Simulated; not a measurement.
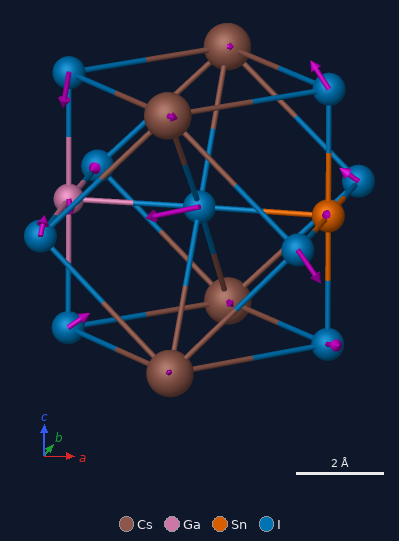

This is a relaxation of a defect cell of composition Cs$_{8}$Ga$_{2}$Sn$_{6}$I$_{24}$. The starting structure is drawn; purple arrows show the displacements, magnified 20 times.

A ball-and-stick model of the atoms within 5.0 Å of the atom that moves most (axes of the cell of the calculation), seen slightly off an axis.

Method: DFT, PBEsol, PAW, plane waves. Settings: plane-wave cutoff 420 eV; k-point mesh 1 × 1 × 1; mesh shifted by (0.25, 0.25, 0.25); collinear spin; atoms relaxed in a fixed cell; force threshold 0.03 eV/Å; at most 80 steps.

> What happened in the run?

An I atom moves most: 0.078 Å along [−3 1 −1]. By element the largest moves are I 0.078 Å, Sn 0.035 Å, Ga 0.020 Å, Cs 0.016 Å. The cell stays as it was. Some distances before and after: Ga–I 3.108 → 3.035 Å, I–Sn 3.055 → 3.121 Å, Cs–I 4.334 → 4.374 Å, Ga–I 3.092 → 3.055 Å. Over 3 geometry steps the energy falls by 55.3 meV per cell of the calculation. Largest force component: 0.22 eV/Å at the start, 0.02 eV/Å at the end. The program noted that the starting moments weren't kept. The run may lie on a higher electronic state than the lowest, so the end point isn't shown to be the ground-state structure. Cost: 7.4 s on 1 × NVIDIA GB200 with 8 threads of Arm Neoverse-V2, peak memory 2.4 GiB.
